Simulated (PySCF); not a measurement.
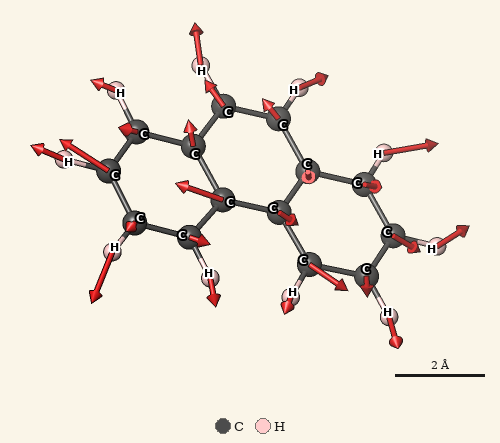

This is a relaxation of C14H10. The starting structure is drawn; red arrows show the displacements, 30 times their true length. The two geometries are superimposed by the best rigid fit.

The picture is a ball-and-stick view, seen at a tilt.

The start comes from GFN2-xTB. Its atoms were then displaced at random by about 0.01 Å.

These are results of PBE0-D3(BJ)/def2-SVP geometry optimisation, gas phase (PySCF 2.14.0, density-fitted response routines), not measurements. 

Q: What happened in the run?

A: Over 7 geometry steps the energy falls by 6.43 kcal/mol. The atom that moves furthest after the best rigid fit is an H atom (0.046 Å). By element the largest moves are H 0.046 Å, C 0.044 Å. Among the contacts that change: C–C 1.393 → 1.453 Å, C–C 1.363 → 1.405 Å, C–H 1.062 → 1.092 Å, C–C 1.404 → 1.381 Å. Bond angles that change, for instance: C–C–C 114.6° → 118.0°, C–C–H 116.9° → 119.8°, C–C–H 120.7° → 118.3°.

Timing: the PBE0-D3(BJ)/def2-SVP geometry optimisation behind this (24 atoms in its input) needed 2 min of wall time on 2 threads of Intel Xeon 6975P-C, with a peak memory of 1.5 GiB. The host was shared with other jobs.
